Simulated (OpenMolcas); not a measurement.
# RI-MP2/def2-SVP (RICD fitting, fitting threshold 1e-05, hessian update MSP) run of AlBH3F (SMILES F[BH][AlH2])

Wanted: a structure relaxation of AlBH3F. 

The calculation is run with OpenMolcas 26.06.

8 further runs of the same task are left out: 8 set aside as unsound or not needed.

**1. Starting point**

AlBH3F: 6 atoms, total charge 0, spin state singlet. SMILES: `F[BH][AlH2]`. All atoms were displaced at random from a relaxed shape. The run starts from this shape.

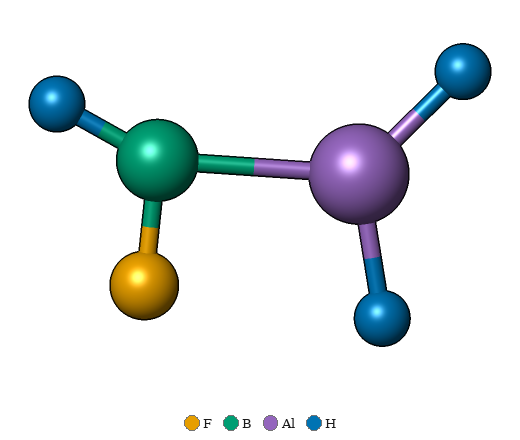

The structure, seen from a chosen angle (fluorine amber, boron teal, aluminium purple, hydrogen blue).

**2. A geometry optimisation at RI-MP2/def2-SVP (RICD fitting, fitting threshold 1e-05, hessian update MSP)**

geom.xyz reads:

```xyz
6

F      0.061991    -1.340112    -0.929150
B     -0.854387    -0.716808    -0.183767
Al     0.561468     0.741452     0.448434
H     -1.967888    -1.182934    -0.305164
H      1.876430     0.273914    -0.216747
H      0.399820     2.033932     1.267721
```

calc.input reads:

```
* AlBFH3 RI-MP2
>>> EXPORT MOLCAS_PRINT=2

&GATEWAY
 Coord=geom.xyz
 Basis=def2-SVP
 Group=NoSym
 RICD
 aCD
 CDThreshold=1e-05
>>> EXPORT MOLCAS_MAXITER=50
>>> Do While

&SEWARD

&SCF
 PrOrbitals=0

&MBPT2
 Frozen=7
 Grdt

&SLAPAF
 HUpdate=MSP
>>> EndDo
```

On the command line:

```
$ export MOLCAS_MEM=1860
$ pymolcas calc.input > calc.log
```

Standard output:

```text
--- Start Module: gateway ---
[...]
--- Stop Module: gateway /rc=_RC_ALL_IS_WELL_ ---
[...]
      Basis functions           61
[...]
       Convergence after  11 Iterations
[...]
::    Total SCF energy                               -367.5942350714
[...]
       Reference weight ( Cref**2 )         =        0.90909
::    Total MBPT2 energy                             -367.9254338861
[...]
 *              Molecular gradients               *
 **************************************************
  Irreducible representation: a
 ------------------------------------------------------------------------------------------
                              X                       Y                       Z
 ------------------------------------------------------------------------------------------
  F1               -8.54255125304348E-06    2.11863174060181E-02    1.45636275242076E-02
  B2                2.23239159329758E-03   -1.60120584741374E-03    3.23257483382244E-03
  AL3               1.11901184418572E-02   -6.93323380775546E-04   -4.03460077614959E-03
  H4               -2.56436893790735E-05   -4.68010986983369E-03   -6.57930293851830E-03
  H5               -1.21957163715742E-02   -3.28306656555555E-03   -1.33082994655087E-04
  H6               -1.19260742296784E-03   -1.09286117424570E-02   -7.04921564872074E-03
 ------------------------------------------------------------------------------------------
[...]
--- Start Module: slapaf ---
[...]
 Geometry is converged in  27 iterations to a Minimum Structure
*****************************************************************************************************************
*****************************************************************************************************************
++ Geometry section
********************************************************************************
  Geometrical information of the final structure
********************************************************************************
  NOTE: on convergence the final predicted structure will be printed here.
  This is not identical to the structure printed in the head of the output.
 *********************************************************
[...]
--- Stop Module: slapaf /rc=_RC_INVOKED_OTHER_MODULE_ ---
--- Start Module: last_energy ---
[...]
       Convergence after   5 Iterations
[...]
::    Total SCF energy                               -367.6155383947
[...]
      Total spin, S                                     0.0000000000
[...]
      Total electronic charge=   30.000000
      Total            charge=   -0.000000
[...]
       Reference weight ( Cref**2 )         =        0.90927
::    Total MBPT2 energy                             -367.9448701496
[...]
      Dipole Moment (debye):
      Origin of the operator (angstrom)=   -0.0755   -0.1628   -0.3856
                   X= -6.9381E-02               Y= -2.9094E-02               Z=  4.6974E-01           Total=  4.7573E-01
      Quadrupole Moment (debye*angstrom):
[...]
--- Stop Module: last_energy /rc=_RC_ALL_IS_WELL_ ---
[...]
```

Wall time 98 s (1 thread of Arm Neoverse V2, shared host).

Step by step:

```
step  energy from the first frame kept (eV)  largest force (eV/Å)
   0                                 0.0000                1.3220
   2                                -0.2738                1.0702
   4                                -0.4435                0.7042
   6                                -0.4998                0.1989
   8                                -0.5060                0.1047
  10                                -0.5135                0.3178
  12                                -0.5110                0.4685
  14                                -0.5257                0.1344
  16                                -0.5280                0.1358
  18                                -0.5274                0.0636
  20                                -0.5287                0.0378
  22                                -0.5288                0.0198
  24                                -0.5288                0.0215
  26                                -0.5289                0.0074
```

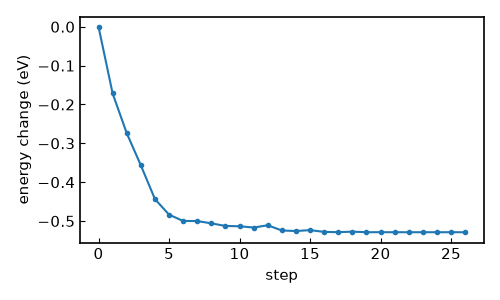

Energy along the run.

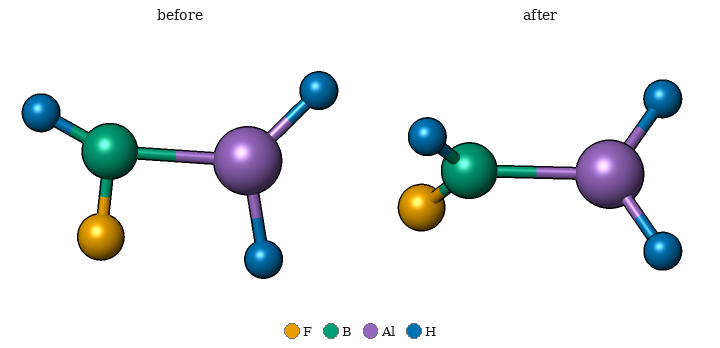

Before and after, at one scale.

After the run. Bond lengths: F1–B2 1.338 Å, B2–Al3 2.163 Å, B2–H4 1.215 Å, Al3–H5 1.584 Å, Al3–H6 1.584 Å. Angles: F1–B2–Al3 120.4°, F1–B2–H4 114.6°, Al3–B2–H4 125.0°, B2–Al3–H5 121.1°, B2–Al3–H6 121.0°, H5–Al3–H6 117.9°.

**3. What came out**

At RI-MP2/def2-SVP (RICD fitting, fitting threshold 1e-05, hessian update MSP), 7 core orbitals frozen:

```
                                   quantity          value
                    total energy at the end  -367.94487 Eh
         dipole moment (mean-field density)         0.81 D
        HOMO energy (Hartree–Fock orbitals)      -10.31 eV
        LUMO energy (Hartree–Fock orbitals)        0.94 eV
      HOMO–LUMO gap (Hartree–Fock orbitals)       11.25 eV
correlation energy (7 core orbitals frozen)     -329.3 mEh
```

In words: At the final geometry: Bond lengths: F1–B2 1.338 Å, B2–Al3 2.163 Å, B2–H4 1.215 Å, Al3–H5 1.584 Å, Al3–H6 1.584 Å. Angles: F1–B2–Al3 120.4°, F1–B2–H4 114.6°, Al3–B2–H4 125.0°, B2–Al3–H5 121.1°, B2–Al3–H6 121.0°, H5–Al3–H6 117.9°. The optimisation took 26 steps and changed the energy by -0.529 eV. Mulliken charges of the mean-field density run from -0.26 on F1 to +0.70 on Al3.
